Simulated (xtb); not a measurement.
**C4H7B (SMILES C=C1CB1C) at GFN2-xTB**

Wanted: a structure relaxation of C4H7B. 

The results are computed with xtb 6.7.1 later snapshot.

8 further runs of the same task are left out: 8 set aside as unsound or not needed.

## (1) The molecule

C4H7B has 12 atoms, charge 0, and is taken as a singlet. SMILES: `C=C1CB1C`. Geometry: relaxed at GFN2-xTB. The run starts from this shape.

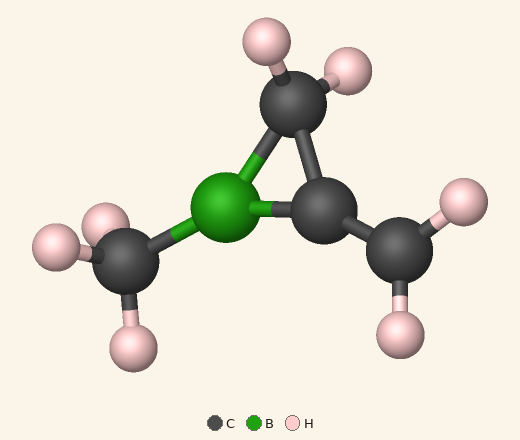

Viewed from a chosen angle; carbon dark grey, boron green, hydrogen pink.

## (2) A structure relaxation at GFN2-xTB

input.xyz

```xyz
12

C     -1.600760     1.253590     0.880730
C     -0.656190     0.400230     0.529950
C      0.096600    -0.759780     1.120330
B      0.375030    -0.273700    -0.326370
C      1.201380    -0.404410    -1.642340
H     -2.069330     1.237140     1.856200
H     -1.953710     2.016180     0.201400
H     -0.475360    -1.657050     1.332410
H      0.767300    -0.541380     1.944760
H      2.141770     0.131350    -1.509150
H      1.463810    -1.433690    -1.878670
H      0.709450     0.031540    -2.509250
```

On the command line:

```bash
$ xtb input.xyz --opt vtight --parallel 1 > out.txt
```

Output:

```text
* xtb version 6.7.1
[...]
          :  # basis functions                  27          :
[...]
          :  # electrons                        26          :
[...]
          :  Hamiltonian                  GFN2-xTB          :
[...]
          :  net charge                          0          :
          :  unpaired electrons                  0          :
[...]
   *** convergence criteria satisfied after 12 iterations ***
[...]
   *** GEOMETRY OPTIMIZATION CONVERGED AFTER 7 ITERATIONS ***
[...]
   *** convergence criteria satisfied after 3 iterations ***
[...]
         ::                     SUMMARY                     ::
         :::::::::::::::::::::::::::::::::::::::::::::::::::::
         :: total energy             -13.259961459993 Eh    ::
         :: gradient norm              0.000043462002 Eh/a0 ::
         :: HOMO-LUMO gap              2.884969299389 eV    ::
         ::.................................................::
         :: SCC energy               -13.499414856690 Eh    ::
         :: -> isotropic ES            0.024946395030 Eh    ::
         :: -> anisotropic ES          0.003753646031 Eh    ::
         :: -> anisotropic XC          0.008335940156 Eh    ::
         :: -> dispersion             -0.005339740347 Eh    ::
         :: repulsion energy           0.239453396697 Eh    ::
         :: add. restraining           0.000000000000 Eh    ::
         :: total charge              -0.000000000000 e     ::
         :::::::::::::::::::::::::::::::::::::::::::::::::::::
[...]
        13        2.0000           -0.3632112              -9.8835 (HOMO)
        14                         -0.2571905              -6.9985 (LUMO)
[...]
     #   Z          covCN         q      C6AA      α(0)
     1   6          2.832    -0.083    30.061     8.985
     2   6          2.862    -0.071    29.774     8.944
     3   6          3.729    -0.157    23.641     6.941
     4   5          2.708     0.241    17.840     7.084
     5   6          3.675    -0.182    24.327     7.067
     6   1          0.925     0.029     2.604     2.523
     7   1          0.926     0.027     2.628     2.535
     8   1          0.925     0.030     2.579     2.512
     9   1          0.925     0.030     2.583     2.513
    10   1          0.924     0.055     2.262     2.352
    11   1          0.925     0.042     2.419     2.432
    12   1          0.925     0.039     2.466     2.456
[...]
molecular dipole:
                 x           y           z       tot (Debye)
 q only:        0.262      -0.065      -0.315
   full:        0.211      -0.064      -0.146       0.673
molecular quadrupole (traceless):
[...]
          | TOTAL ENERGY              -13.259961459993 Eh   |
          | GRADIENT NORM               0.000043462002 Eh/α |
          | HOMO-LUMO GAP               2.884969299389 eV   |
           -------------------------------------------------
[...]
```

Standard error:

```text
normal termination of xtb
```

It also wrote xtbopt.xyz:

```text
12
 energy: -13.259961459993 gnorm: 0.000043462002 xtb: 6.7.1
C           -1.60048731895707        1.25449097205765        0.88222682574281
C           -0.65622965999662        0.40179347251175        0.52916825804628
C            0.09523587120337       -0.75967329718635        1.11865321619206
B            0.37494914507813       -0.27234532184278       -0.32730458552240
C            1.20216005865469       -0.40523020752228       -1.64247306165378
H           -2.06791184735705        1.23557852791227        1.85803235204247
H           -1.95386105874539        2.01898073064668        0.20544845662404
H           -0.47727812239152       -1.65697612498059        1.32908084222261
H            0.76520681008465       -0.54228294331798        1.94403132702590
H            2.13975293291110        0.13607115363369       -1.51160637051804
H            1.46986471043325       -1.43436110127377       -1.87356929696580
H            0.70858847908248        0.02397413936171       -2.51168796323616
```

Wall time 0.067 s (1 thread of Arm Neoverse N1, shared host).

The path in brief:

```
step  energy from the first frame kept (eV)
   0                                 0.0000
   1                                 0.0000
   2                                 0.0000
   3                                 0.0000
   4                                 0.0000
   5                                 0.0000
   6                                 0.0000
```

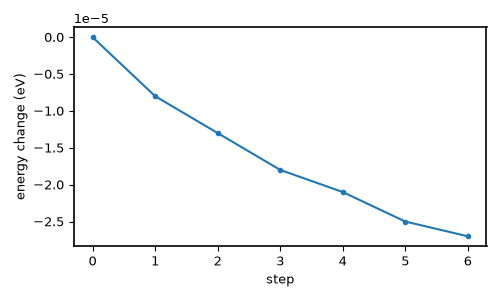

Energy along the run.

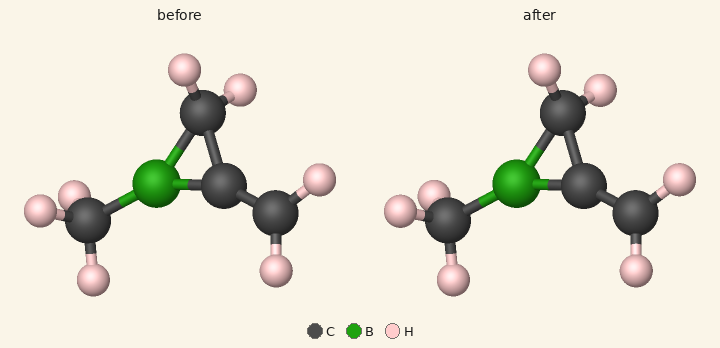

Before and after, at one scale.

After the run. Bond lengths: C1–C2 1.320 Å, C2–C3 1.504 Å, C2–B4 1.500 Å, C3–B4 1.551 Å, B4–C5 1.559 Å, C1–H6 1.082 Å, C1–H7 1.080 Å, C3–H8 1.085 Å, C3–H9 1.085 Å, C5–H10 1.091 Å, C5–H11 1.088 Å, C5–H12 1.088 Å. Some angles: C1–C2–C3 138.7°, C1–C2–B4 159.1°, C3–C2–B4 62.2°, C2–C3–B4 58.8°, C2–B4–C3 59.0°, C2–B4–C5 152.2°, C3–B4–C5 148.8°, C2–C1–H6 122.6°, C2–C1–H7 121.6°, C2–C3–H8 116.8°.

## (3) Results

At GFN2-xTB:

| quantity | value |
| --- | --- |
| total energy at the end | -13.25996 Eh |
| dipole moment | 0.67 D |
| HOMO energy | -9.88 eV |
| LUMO energy | -7.00 eV |
| HOMO–LUMO gap | 2.88 eV |
| dispersion energy | -14.02 kJ/mol |
| mean polarisability (D4 model) | 56.3 bohr³ |

**Reading.** At the final geometry: Bond lengths: C1–C2 1.320 Å, C2–C3 1.504 Å, C2–B4 1.500 Å, C3–B4 1.551 Å, B4–C5 1.559 Å, C1–H6 1.082 Å, C1–H7 1.080 Å, C3–H8 1.085 Å, C3–H9 1.085 Å, C5–H10 1.091 Å, C5–H11 1.088 Å, C5–H12 1.088 Å. Some angles: C1–C2–C3 138.7°, C1–C2–B4 159.1°, C3–C2–B4 62.2°, C2–C3–B4 58.8°, C2–B4–C3 59.0°, C2–B4–C5 152.2°, C3–B4–C5 148.8°, C2–C1–H6 122.6°, C2–C1–H7 121.6°, C2–C3–H8 116.8°. The optimisation took 7 steps and changed the energy by -0.000 eV. Mulliken charges run from -0.18 on C5 to +0.24 on B4.
